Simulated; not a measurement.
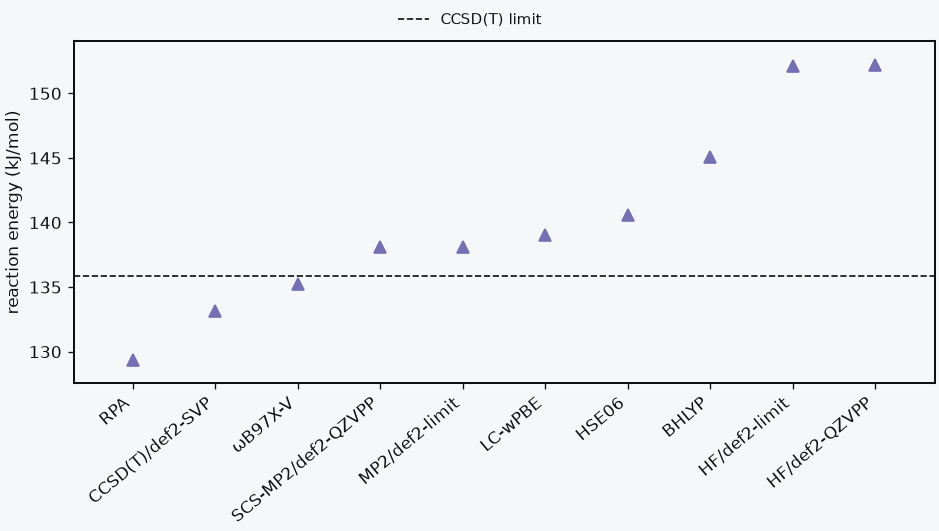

Electronic reaction energy of AlH₃S₂ ([SH][AlH][SH]) + C₃H₈ (CCC) → C₃H₉AlS (C[CH](C)[AlH][SH]) + H₂S (S) (SMILES in brackets) at several levels (functionals in def2-TZVPP unless a basis is named), isolated molecules at PBE0-D4 triple-zeta geometries, minima by their frequencies, no zero-point or thermal terms. The line is frozen-core CCSD(T) at the basis limit (MP2 extrapolated from triple and quadruple zeta, plus CCSD(T) less MP2 in a smaller set). RPA holds a correlation term that converges slowly with the basis, so part of the distance to the limit is basis error. No dispersion term is added to LC-wPBE, HSE06 and BHLYP. The distance of CCSD(T)/def2-SVP and SCS-MP2/def2-QZVPP to the limit includes basis error.

Which level comes closest to the line (CCSD(T) limit), and which misses most?

Closest ωB97X-V (135.3 kJ/mol), against 135.9 kJ/mol; farthest HF/def2-QZVPP (152.2 kJ/mol).

What do zero-point energy and temperature add?

Zero-point change −12.7 kJ/mol; at 298.15 K and 1 bar the CCSD(T) limit plus thermal terms gives an enthalpy of reaction of 126.1 and a free energy of 125.0 kJ/mol (harmonic PBE0-D4 modes, ideal gas).

Caveats: one conformer of each flexible molecule.
